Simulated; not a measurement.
## Geometry relaxation, with input and output: CmSi₂ (part 2 of 3)

Continued. System: CmSi₂ (slab, 12 atoms in the cell). Method: DFT PBE, scalar-relativistic, plane waves, PAW, spin-polarised; cutoff 420 eV, 9×7×1 k-mesh, Gaussian smearing of 0.1 eV, collinear spins. It belongs to a series of runs on one base structure; here: (1 0 1) slab, atoms relaxed.

Geometry of the input (Å; fractional positions):
```
4.0593  0.0000  0.0000
-2.0297  5.3230  0.0000
0.0000  0.0000  25.1189
Si 0.2863  0.5727  0.2986
Si 0.4317  0.8635  0.3686
Cm 0.7181  0.4362  0.3862
Si 0.0044  0.0089  0.4037
Si 0.1498  0.2996  0.4737
Cm 0.4362  0.8723  0.4912
Si 0.7225  0.4450  0.5088
Si 0.8679  0.7358  0.5788
Cm 0.1542  0.3085  0.5963
Si 0.4406  0.8812  0.6138
Si 0.5860  0.1720  0.6839
Cm 0.8723  0.7447  0.7014
```

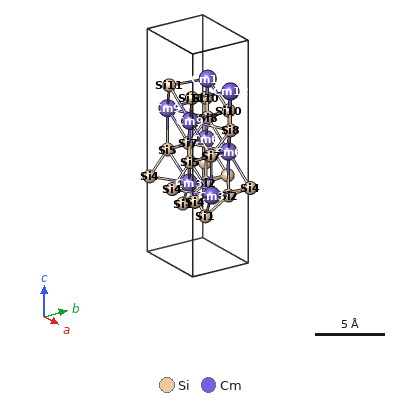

The geometry at step 4 of the log (ball-and-stick view of the 2 × 1 repeat of the cell, with the vacuum cut short, seen slightly off an axis; atoms are numbered from 1 in the order of the input).

What the program printed, continued
```
SCF iter   1: F=—  HF=-69865.649601 eV  |F-HF|=—  |Δ(HF+E_count)|=         —  Δρ=1.19e-2 (↑1.07e-2 ↓1.19e-2)  dr2=3.47e-1  dr2_m=6.28e-1  M=26.928 μB ∫|m|=28.011 μB  β_m=1.20  ethr=2.81e-4  p=0.230 e·Å  D=7.67e-2 V/Å  ΔV_dip=-1.93 eV  dr2_dipole=1.23e-1  V_vac-E_F(+/−)=2.91/4.84 eV  ⟨swp⟩=1.2  Hψ=19122  notcnv=0  defer=525
efield: sawtooth ramp at fractional position 0.9800 (handed on by an earlier solve), width 0.0400; the density the first Hamiltonian is built on has a dipole p = 0.230 e·Å; the dipole correction subtracts the counter field D = 7.67e-2 V/Å, which shifts the + side's vacuum level by -1.93 eV against the − side's; the planar-averaged density in the ramp window peaks in size at 1.5e-6 e/Å³
eigensolver tolerance schedule calibrated: the retry pair's looser diagonalisation under-reported the residual by θ = 0.16 (0.15/decade); ethr = c·dr2/N_el runs at the constant in force after the calibration composes with the one it found (an armed cap, an earlier calibration), c = 4.4e-2
preconditioner: auto → LDOS  [metal: Δε(μ)=0.011 eV  Ē_g=7.615 eV  σ=0.100 eV  W_gap=0.06  n_scr=78 (ndim 8)  ℏωp=14.6 eV  f_vac=0.486  D(μ)=6.46/eV (n_scr^D=24)]
spin=Collinear: LDOS preconditioning applied to the charge; magnetization (m = ρ↑ − ρ↓) channel mixes plain (no charge-response kernel on spin).
SCF iter   2: F=—  HF=-69866.067644 eV  |F-HF|=—  |Δ(HF+E_count)|=   4.18e-1  Δρ=1.65e-3 (↑1.65e-3 ↓1.17e-3)  dr2=1.56e-1  dr2_m=6.52e-3  M=26.909 μB ∫|m|=28.001 μB  β_m=0.29  ethr=1.46e-4  p=0.231 e·Å  D=7.70e-2 V/Å  ΔV_dip=-1.93 eV  dr2_dipole=6.05e-2  V_vac-E_F(+/−)=2.91/4.85 eV  ⟨swp⟩=2.0  Hψ=8942  notcnv=0  defer=525
density mixer auto → msr1: a metal under ldos (density of states about μ 1.28 of a free-electron gas's, 78 screened modes)
SCF iter   3: F=—  HF=-69866.066166 eV  |F-HF|=—  |Δ(HF+E_count)|=   1.48e-3  Δρ=1.32e-3 (↑1.32e-3 ↓9.41e-4)  dr2=7.05e-2  dr2_m=4.67e-3  M=26.899 μB ∫|m|=27.998 μB  β_m=0.62  ethr=6.54e-5  p=0.232 e·Å  D=7.75e-2 V/Å  ΔV_dip=-1.95 eV  dr2_dipole=2.75e-2  V_vac-E_F(+/−)=2.90/4.85 eV  ⟨swp⟩=1.0  Hψ=4593  notcnv=0  defer=525
SCF iter   4: F=—  HF=-69866.067851 eV  |F-HF|=—  |Δ(HF+E_count)|=   1.68e-3  Δρ=1.59e-4 (↑1.59e-4 ↓1.57e-4)  dr2=2.25e-4  dr2_m=7.95e-5  M=26.876 μB ∫|m|=27.992 μB  β_m=0.75  ethr=2.95e-5  p=0.237 e·Å  D=7.89e-2 V/Å  ΔV_dip=-1.98 eV  dr2_dipole=1.78e-5  V_vac-E_F(+/−)=2.88/4.86 eV  ⟨swp⟩=2.1  Hψ=5895  notcnv=0  defer=525
SCF iter   5: F=—  HF=-69866.068146 eV  |F-HF|=—  |Δ(HF+E_count)|=   2.95e-4  Δρ=6.81e-5 (↑6.81e-5 ↓5.11e-5)  dr2=1.15e-4  dr2_m=5.33e-6  M=26.874 μB ∫|m|=27.990 μB  β_m=0.67  ethr=9.44e-8  p=0.237 e·Å  D=7.89e-2 V/Å  ΔV_dip=-1.98 eV  dr2_dipole=8.85e-8  V_vac-E_F(+/−)=2.88/4.86 eV  ⟨swp⟩=3.0  Hψ=10902  notcnv=0  defer=527
SCF iter   6: F=—  HF=-69866.068135 eV  |F-HF|=—  |Δ(HF+E_count)|=   1.09e-5  Δρ=1.82e-5 (↑1.82e-5 ↓1.67e-5)  dr2=8.82e-6  dr2_m=5.70e-7  M=26.874 μB ∫|m|=27.990 μB  β_m=0.69  ethr=4.80e-8  p=0.237 e·Å  D=7.90e-2 V/Å  ΔV_dip=-1.98 eV  dr2_dipole=6.70e-7  V_vac-E_F(+/−)=2.88/4.86 eV  ⟨swp⟩=2.1  Hψ=7929  notcnv=0  defer=527
iter 7 did not close the SCF: its close was put off until two iterations running show no level that it waits for move by more than its bar (scf_convergence_deferred on its scf_iter line)
SCF iter   7: F=-69866.068138 eV  HF=-69866.068138 eV  |F-HF|=5.49e-7  |Δ(HF+E_count)|=   3.16e-6  Δρ=8.34e-6 (↑8.34e-6 ↓6.60e-6)  dr2=7.33e-7  dr2_m=1.80e-7  M=26.873 μB ∫|m|=27.990 μB  β_m=0.77  ethr=3.39e-9  p=0.237 e·Å  D=7.89e-2 V/Å  ΔV_dip=-1.98 eV  dr2_dipole=8.29e-9  V_vac-E_F(+/−)=2.88/4.86 eV  ⟨swp⟩=17.0  Hψ=26049  notcnv=0
SCF iter   8: F=-69866.068139 eV  HF=-69866.068139 eV  |F-HF|=3.12e-8  |Δ(HF+E_count)|=   1.07e-6  Δρ=4.30e-6 (↑3.88e-6 ↓4.30e-6)  dr2=2.03e-7  dr2_m=5.10e-8  M=26.873 μB ∫|m|=27.990 μB  ethr=3.07e-10  p=0.237 e·Å  D=7.89e-2 V/Å  ΔV_dip=-1.98 eV  dr2_dipole=3.28e-9  V_vac-E_F(+/−)=2.88/4.86 eV  ⟨swp⟩=3.7  Hψ=15303  notcnv=0
SCF 3 converged in 8 iterations: F = -69866.068139 eV  dr2 = 2.03e-7
relax step   3: F+E_penalty+E_count = -69866.06813894 eV  Δ(F+E_penalty+E_count) = -6.090e-2 eV  max|allowed force component| = 1.588e-1 eV/Å  Δτ_max = 0.1161 Å  (8 SCF iters, dr2 threshold 8.08e-6 eV, accepted)
SCF iter   1: F=—  HF=-69866.026911 eV  |F-HF|=—  |Δ(HF+E_count)|=         —  Δρ=4.61e-3 (↑4.12e-3 ↓4.61e-3)  dr2=6.36e-2  dr2_m=9.21e-2  M=26.863 μB ∫|m|=27.986 μB  β_m=1.20  ethr=1.23e-3  p=0.237 e·Å  D=7.89e-2 V/Å  ΔV_dip=-1.98 eV  dr2_dipole=1.89e-2  V_vac-E_F(+/−)=2.89/4.87 eV  ⟨swp⟩=3.3  Hψ=10378  notcnv=0  defer=540
efield: sawtooth ramp at fractional position 0.9800 (handed on by an earlier solve), width 0.0400; the density the first Hamiltonian is built on has a dipole p = 0.237 e·Å; the dipole correction subtracts the counter field D = 7.89e-2 V/Å, which shifts the + side's vacuum level by -1.98 eV against the − side's; the planar-averaged density in the ramp window peaks in size at 1.5e-6 e/Å³
preconditioner: auto → LDOS  [metal: Δε(μ)=0.010 eV  Ē_g=7.613 eV  σ=0.100 eV  W_gap=0.06  n_scr=78 (ndim 8)  ℏωp=14.6 eV  f_vac=0.487  D(μ)=6.05/eV (n_scr^D=24)]
spin=Collinear: LDOS preconditioning applied to the charge; magnetization (m = ρ↑ − ρ↓) channel mixes plain (no charge-response kernel on spin).
SCF iter   2: F=—  HF=-69866.083131 eV  |F-HF|=—  |Δ(HF+E_count)|=   5.62e-2  Δρ=7.61e-4 (↑7.61e-4 ↓5.80e-4)  dr2=3.03e-2  dr2_m=9.78e-4  M=26.854 μB ∫|m|=27.986 μB  β_m=0.29  ethr=6.12e-5  p=0.237 e·Å  D=7.91e-2 V/Å  ΔV_dip=-1.99 eV  dr2_dipole=1.15e-2  V_vac-E_F(+/−)=2.88/4.87 eV  ⟨swp⟩=2.0  Hψ=8856  notcnv=0  defer=538
density mixer auto → msr1: a metal under ldos (density of states about μ 1.28 of a free-electron gas's, 78 screened modes)
SCF iter   3: F=—  HF=-69866.082043 eV  |F-HF|=—  |Δ(HF+E_count)|=   1.09e-3  Δρ=5.85e-4 (↑5.85e-4 ↓4.28e-4)  dr2=1.34e-2  dr2_m=6.81e-4  M=26.852 μB ∫|m|=27.986 μB  β_m=0.58  ethr=2.92e-5  p=0.238 e·Å  D=7.95e-2 V/Å  ΔV_dip=-2.00 eV  dr2_dipole=5.18e-3  V_vac-E_F(+/−)=2.88/4.87 eV  ⟨swp⟩=1.2  Hψ=4715  notcnv=0  defer=538
SCF iter   4: F=—  HF=-69866.081927 eV  |F-HF|=—  |Δ(HF+E_count)|=   1.16e-4  Δρ=9.06e-5 (↑8.66e-5 ↓9.06e-5)  dr2=8.10e-5  dr2_m=2.34e-5  M=26.846 μB ∫|m|=27.984 μB  β_m=0.69  ethr=1.29e-5  p=0.241 e·Å  D=8.04e-2 V/Å  ΔV_dip=-2.02 eV  dr2_dipole=1.27e-6  V_vac-E_F(+/−)=2.86/4.88 eV  ⟨swp⟩=2.1  Hψ=5340  notcnv=0  defer=538
SCF iter   5: F=—  HF=-69866.082168 eV  |F-HF|=—  |Δ(HF+E_count)|=   2.41e-4  Δρ=3.47e-5 (↑3.47e-5 ↓2.77e-5)  dr2=2.37e-5  dr2_m=1.87e-6  M=26.845 μB ∫|m|=27.983 μB  β_m=0.67  ethr=7.79e-8  p=0.241 e·Å  D=8.04e-2 V/Å  ΔV_dip=-2.02 eV  dr2_dipole=1.10e-10  V_vac-E_F(+/−)=2.86/4.88 eV  ⟨swp⟩=3.0  Hψ=9722  notcnv=0  defer=538
SCF iter   6: F=-69866.082170 eV  HF=-69866.082171 eV  |F-HF|=8.90e-7  |Δ(HF+E_count)|=   3.53e-6  Δρ=9.65e-6 (↑8.83e-6 ↓9.65e-6)  dr2=3.03e-6  dr2_m=1.27e-7  M=26.845 μB ∫|m|=27.983 μB  ethr=3.06e-9  p=0.241 e·Å  D=8.04e-2 V/Å  ΔV_dip=-2.02 eV  dr2_dipole=5.74e-8  V_vac-E_F(+/−)=2.86/4.88 eV  ⟨swp⟩=16.1  Hψ=30617  notcnv=0
SCF 4 converged in 6 iterations: F = -69866.082170 eV  dr2 = 3.03e-6
relax step   4: F+E_penalty+E_count = -69866.08217047 eV  Δ(F+E_penalty+E_count) = -1.403e-2 eV  max|allowed force component| = 4.790e-2 eV/Å  Δτ_max = 0.1059 Å  (6 SCF iters, dr2 threshold 3.18e-6 eV, accepted)
SCF iter   1: F=—  HF=-69866.072220 eV  |F-HF|=—  |Δ(HF+E_count)|=         —  Δρ=1.98e-3 (↑1.82e-3 ↓1.98e-3)  dr2=5.85e-3  dr2_m=1.77e-2  M=26.841 μB ∫|m|=27.983 μB  β_m=1.20  ethr=6.07e-5  p=0.241 e·Å  D=8.04e-2 V/Å  ΔV_dip=-2.02 eV  dr2_dipole=1.27e-3  V_vac-E_F(+/−)=2.86/4.88 eV  ⟨swp⟩=2.0  Hψ=10990  notcnv=0  defer=530
efield: sawtooth ramp at fractional position 0.9800 (handed on by an earlier solve), width 0.0400; the density the first Hamiltonian is built on has a dipole p = 0.241 e·Å; the dipole correction subtracts the counter field D = 8.04e-2 V/Å, which shifts the + side's vacuum level by -2.02 eV against the − side's; the planar-averaged density in the ramp window peaks in size at 1.6e-6 e/Å³
preconditioner: auto → LDOS  [metal: Δε(μ)=0.003 eV  Ē_g=7.605 eV  σ=0.100 eV  W_gap=0.02  n_scr=78 (ndim 8)  ℏωp=14.6 eV  f_vac=0.487  D(μ)=6.18/eV (n_scr^D=24)]
spin=Collinear: LDOS preconditioning applied to the charge; magnetization (m = ρ↑ − ρ↓) channel mixes plain (no charge-response kernel on spin).
SCF iter   2: F=—  HF=-69866.083707 eV  |F-HF|=—  |Δ(HF+E_count)|=   1.15e-2  Δρ=2.76e-4 (↑2.76e-4 ↓2.14e-4)  dr2=2.28e-3  dr2_m=1.84e-4  M=26.841 μB ∫|m|=27.983 μB  β_m=0.29  ethr=5.62e-6  p=0.242 e·Å  D=8.05e-2 V/Å  ΔV_dip=-2.02 eV  dr2_dipole=6.17e-4  V_vac-E_F(+/−)=2.86/4.88 eV  ⟨swp⟩=2.1  Hψ=9178  notcnv=0  defer=530
density mixer auto → msr1: a metal under ldos (density of states about μ 1.29 of a free-electron gas's, 78 screened modes)
SCF iter   3: F=—  HF=-69866.083717 eV  |F-HF|=—  |Δ(HF+E_count)|=   1.03e-5  Δρ=1.63e-4 (↑1.63e-4 ↓1.25e-4)  dr2=9.83e-4  dr2_m=4.48e-5  M=26.842 μB ∫|m|=27.984 μB  β_m=0.58  ethr=2.19e-6  p=0.242 e·Å  D=8.05e-2 V/Å  ΔV_dip=-2.02 eV  dr2_dipole=2.67e-4  V_vac-E_F(+/−)=2.86/4.88 eV  ⟨swp⟩=1.1  Hψ=4615  notcnv=0  defer=530
SCF iter   4: F=—  HF=-69866.083714 eV  |F-HF|=—  |Δ(HF+E_count)|=   3.09e-6  Δρ=2.42e-5 (↑2.28e-5 ↓2.42e-5)  dr2=1.02e-5  dr2_m=7.00e-7  M=26.843 μB ∫|m|=27.985 μB  β_m=0.69  ethr=9.46e-7  p=0.241 e·Å  D=8.04e-2 V/Å  ΔV_dip=-2.02 eV  dr2_dipole=9.55e-8  V_vac-E_F(+/−)=2.86/4.88 eV  ⟨swp⟩=1.9  Hψ=5820  notcnv=0  defer=530
SCF iter   5: F=—  HF=-69866.083860 eV  |F-HF|=—  |Δ(HF+E_count)|=   1.46e-4  Δρ=1.03e-5 (↑1.03e-5 ↓8.17e-6)  dr2=2.31e-6  dr2_m=1.08e-7  M=26.843 μB ∫|m|=27.985 μB  β_m=0.71  ethr=9.76e-9  p=0.241 e·Å  D=8.04e-2 V/Å  ΔV_dip=-2.02 eV  dr2_dipole=5.39e-8  V_vac-E_F(+/−)=2.86/4.88 eV  ⟨swp⟩=2.9  Hψ=9256  notcnv=0  defer=530
SCF iter   6: F=—  HF=-69866.083861 eV  |F-HF|=—  |Δ(HF+E_count)|=   1.06e-6  Δρ=2.71e-6 (↑2.63e-6 ↓2.71e-6)  dr2=2.71e-7  dr2_m=9.31e-9  M=26.843 μB ∫|m|=27.985 μB  β_m=0.72  ethr=2.22e-9  p=0.241 e·Å  D=8.04e-2 V/Å  ΔV_dip=-2.02 eV  dr2_dipole=2.49e-8  V_vac-E_F(+/−)=2.86/4.88 eV  ⟨swp⟩=2.0  Hψ=7673  notcnv=0  defer=530
SCF iter   7: F=-69866.083861 eV  HF=-69866.083861 eV  |F-HF|=9.26e-9  |Δ(HF+E_count)|=   9.95e-8  Δρ=9.61e-7 (↑9.61e-7 ↓8.62e-7)  dr2=1.41e-8  dr2_m=2.38e-9  M=26.843 μB ∫|m|=27.985 μB  ethr=9.62e-11  p=0.241 e·Å  D=8.04e-2 V/Å  ΔV_dip=-2.02 eV  dr2_dipole=6.06e-10  V_vac-E_F(+/−)=2.86/4.88 eV  ⟨swp⟩=14.8  Hψ=24571  notcnv=0
SCF 5 converged in 7 iterations: F = -69866.083861 eV  dr2 = 1.41e-8
relax step   5: F+E_penalty+E_count = -69866.08386144 eV  Δ(F+E_penalty+E_count) = -1.691e-3 eV  max|allowed force component| = 1.865e-2 eV/Å  Δτ_max = 0.0240 Å  (7 SCF iters, accepted)
```

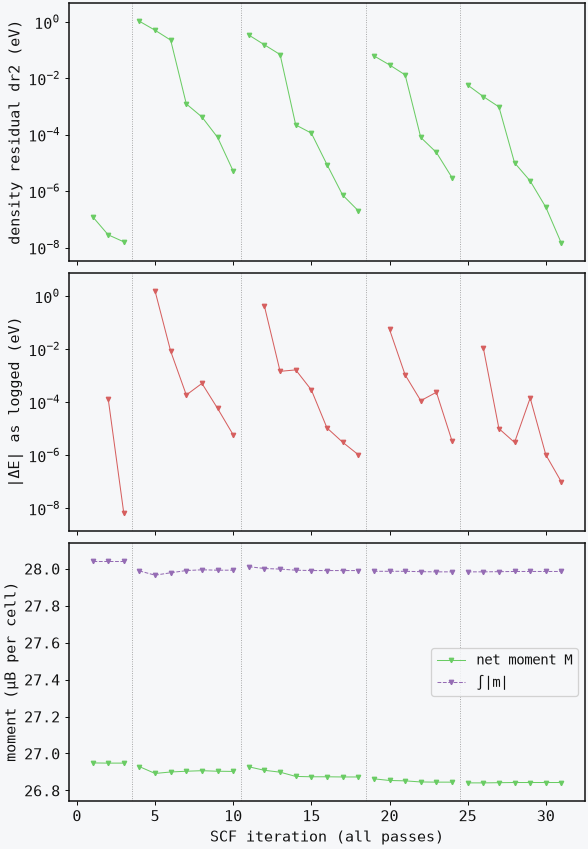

Convergence of the self-consistent field: density residual dr2, size of the energy change and magnetic moment against the SCF iteration. The dotted lines part the SCF passes of the relaxation: geometry steps, rejected trials and re-solves on a re-selected basis. The 5 passes take 3 to 8 iterations each, 31 in all. The net moment goes from 26.9 to 26.8 μB per cell.

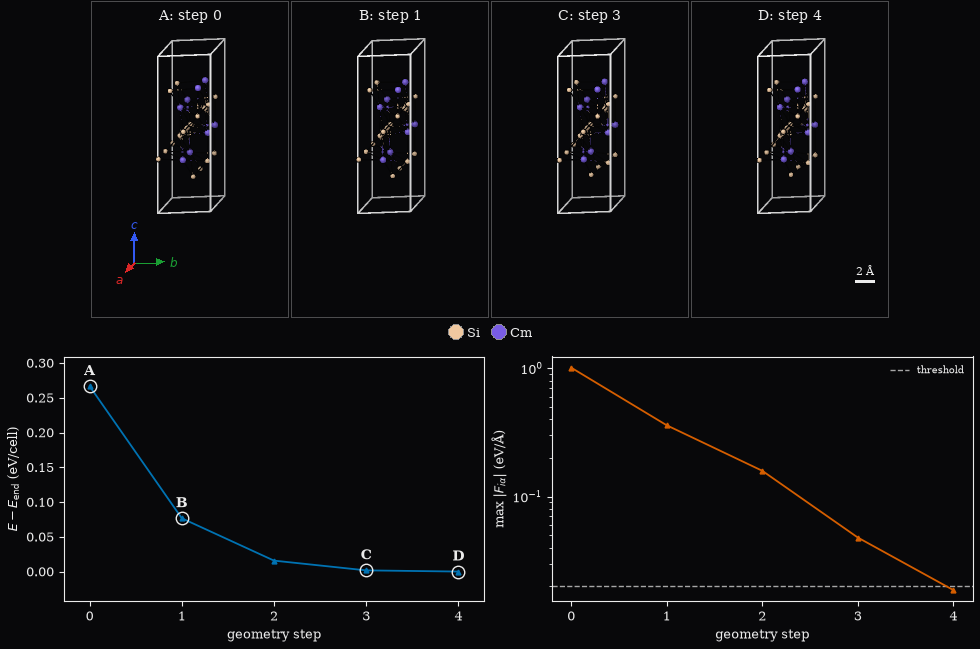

Frames of the relaxation (ball-and-stick view of the 2 × 1 repeat of the cell, with the vacuum cut short, seen slightly off an axis) above the curves, on which the letters mark them (the first geometry is step 0 here and step 1 in the log).

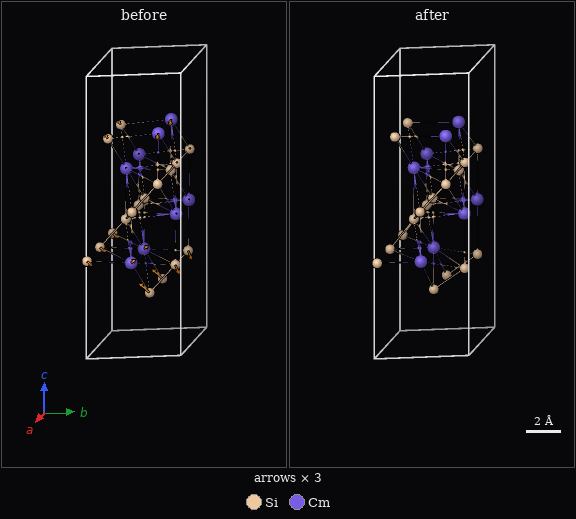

Before (left) and after (right) the relaxation, at one scale (ball-and-stick view of the 2 × 1 repeat of the cell, with the vacuum cut short, seen slightly off an axis). The orange arrows give the displacements, magnified 3 times. After 4 geometry steps the energy has fallen by 0.267 eV per cell of the calculation. The largest force component goes from 1 to 0.019 eV/Å. The largest move is that of Si1, 0.31 Å. By element the largest moves are Si 0.31 Å, Cm 0.17 Å. The cell doesn't change. Among the contacts that change: Si2–Cm6 3.080 → 3.322 Å, Si1–Cm3 3.080 → 2.935 Å, Si4–Cm6 3.080 → 3.214 Å, Si10–Cm12 3.080 → 2.947 Å. Among the angles that change: Si10–Si11–Cm12 139.5° → 132.5°, Si8–Cm12–Si11 80.9° → 86.8°, Si10–Cm12–Si11 97.6° → 102.8°. (Atoms are counted from 1 in the order of the input.)

Time and hardware: the PBE relaxation behind this (12 atoms in its input) needed 15 min on 4 threads of Arm Neoverse N1, with a peak memory of 2.8 GiB. Command: `dft run input.yaml --threads 4 --pin off --max-ram 7168MiB --backend cpu --events-out ev --progress --plain --runs-dir out`. The host was shared, and the program was a development build.
